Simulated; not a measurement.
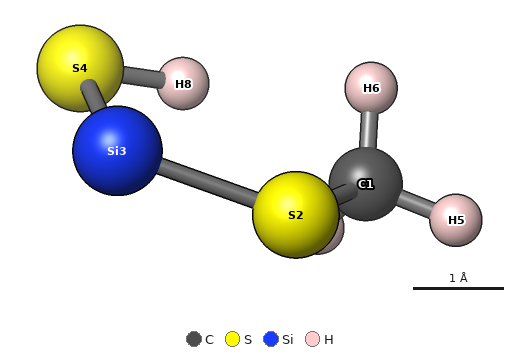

The input geometry of the first run (ball-and-stick view, seen at an oblique angle; atoms are numbered from 1 in the order of the input). Bond lengths as drawn: C–H 1.09 Å, C–S 1.81 Å, H–S 1.34 Å and S–Si 2.13 to 2.15 Å.

## CH$_{4}$S$_{2}$Si: one change and its effect

System: CH$_{4}$S$_{2}$Si, SMILES CS[Si]S.
Method of the first run: RKS PBE0-D4/def2-TZVPP.

The geometry comes from this level: PBE0-D4/def2-TZVP. Text and figures count atoms from 1; the logs count them from 0 in places.

## Input, the first run
```yaml
crystal:
  periodic: [false, false, false]
  atoms:
    - {symbol: C, position_ang: [-0.071825, 1.051234, -0.291173]}
    - {symbol: S, position_ang: [0.162895, 0.625569, 1.450279]}
    - {symbol: Si, position_ang: [0.299000, -1.470823, 1.791123]}
    - {symbol: S, position_ang: [0.104018, -2.397719, -0.136120]}
    - {symbol: H, position_ang: [-0.129783, 2.138178, -0.344514]}
    - {symbol: H, position_ang: [-1.002123, 0.630032, -0.672449]}
    - {symbol: H, position_ang: [0.773390, 0.713965, -0.891268]}
    - {symbol: H, position_ang: [-0.043271, -1.347435, -0.961580]}
basis:
  gaussian: {orbitals: def2-TZVPP}
hamiltonian: {xc: pbe0, dispersion: d4}
output: {orbitals: {seedname: orbitals}}
```

Hardware: 2 CPU threads, shared host.

## Output (the first run)
```
Functional definition: PBE0
  parameter a = 0.25
  parameter kappa = 0.804
  parameter beta = 0.06672455060314922
  exchange = (1 - a)*pbe_x(kappa = kappa, mu = beta*pi^2/3) + a*exact_x
  correlation = pbe_c(beta = beta)
1337 factors; their error is unknown
mean field evaluation 1: about -30636.3234 eV, gradient 4.2e1 eV
mean field evaluation 2: about -30633.3846 eV, gradient 5.2e1 eV
mean field evaluation 4: about -30640.4867 eV, gradient 2.6e0 eV
mean field evaluation 8: about -30640.5043 eV, gradient 5.9e-2 eV
mean field evaluation 16: about -30640.5336 eV, gradient 7.5e-5 eV
mean field -30640.53360239 eV, -1126.0188409882 hartree, gradient 7.5e-5 eV, S^2 0.000000; 0 other end points of the search recorded, 0 dependent functions left out
reference -30640.53362888 eV, -1126.0188419617 hartree; 28, 28 occupied and 185, 185 virtual orbitals, 1337 factors
Total energy: -30640.74331820 eV, -1126.0265479020 hartree
```

The input of the second run differs as follows (lines with − go, lines with + come):
```diff
-  gaussian: {orbitals: def2-TZVPP}
+  gaussian: {orbitals: def2-SVP}
```

Predict how the results change.

The total energy of the second run is 266.5 kcal/mol higher, which measures the change of settings and not a stability. The LUMO goes from −1.97 to −1.91 eV. The basis functions go from 213 to 88.

## Output (the second run)
```
Functional definition: PBE0
  parameter a = 0.25
  parameter kappa = 0.804
  parameter beta = 0.06672455060314922
  exchange = (1 - a)*pbe_x(kappa = kappa, mu = beta*pi^2/3) + a*exact_x
  correlation = pbe_c(beta = beta)
841 factors; integrals over basis functions are off by at most 1.1e-3 eV
mean field evaluation 1: about -30626.1038 eV, gradient 3.3e1 eV
mean field evaluation 2: about -30624.5151 eV, gradient 4.0e1 eV
mean field evaluation 4: about -30628.8698 eV, gradient 1.3e0 eV
mean field evaluation 8: about -30628.9766 eV, gradient 6.4e-2 eV
mean field evaluation 16: about -30628.9766 eV, gradient 3.2e-5 eV
mean field -30628.97662949 eV, -1125.5941300679 hartree, gradient 3.2e-5 eV, S^2 0.000000; 0 other end points of the search recorded, 0 dependent functions left out
reference -30628.97665255 eV, -1125.5941309151 hartree; 28, 28 occupied and 60, 60 virtual orbitals, 841 factors
Total energy: -30629.18634186 eV, -1125.6018368554 hartree
```

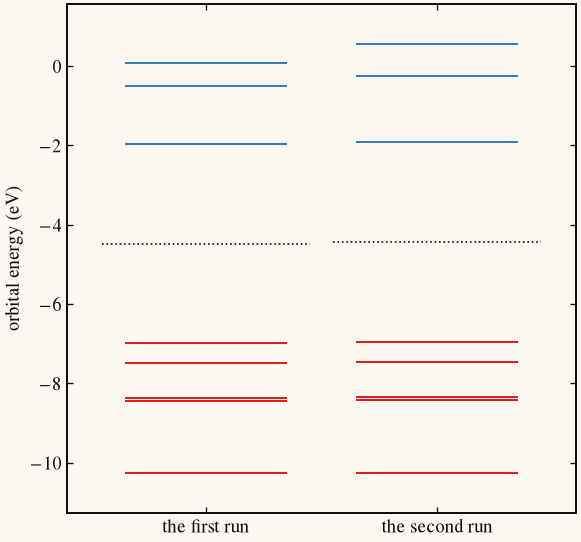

The five highest filled and three lowest empty orbital energies of the two runs; the dotted lines part filled from empty levels. The HOMO–LUMO gap is 5.01 eV in the first run and 5.06 eV in the second run.

## The two runs side by side

| quantity | the first run | the second run |
| --- | --- | --- |
| outcome | converged | converged |
| total energy (hartree) | −1126.026548 | −1125.601837 |
| HOMO (eV) | −6.99 | −6.97 |
| LUMO (eV) | −1.97 | −1.91 |
| basis functions | 213 | 88 |
| wall time (shared host) | 6.5 s | 2.1 s |
